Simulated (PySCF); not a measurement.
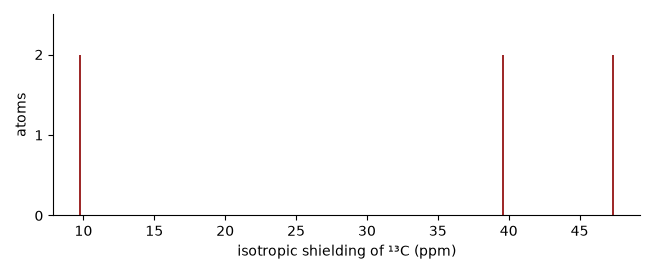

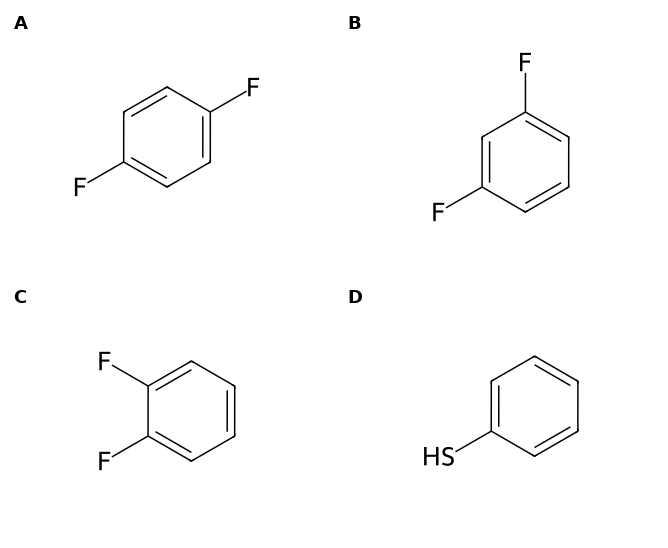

The sticks are computed shieldings of one of the molecules, for one fixed geometry (PBE0-D3(BJ)/def2-TZVP) with near-equal lines merged to their mean. Low shielding means a high chemical shift. Method: GIAO WP04/pcSseg-2 NMR shielding, non-relativistic, IEF-PCM chloroform (PySCF 2.14.0).

Match the spectrum to a structure.

C, `Fc1ccccc1F`. Its 6 C atoms give lines at 9.7 (2 atoms), 39.6 (2 atoms), 47.4 (2 atoms) ppm.

Time and hardware: 4 timed runs behind this (WP04/pcSseg-2 NMR shielding) took 27 to 65 s of wall time each, on 2 threads of various AMD EPYC and Intel Xeon processors. Shared hosts.
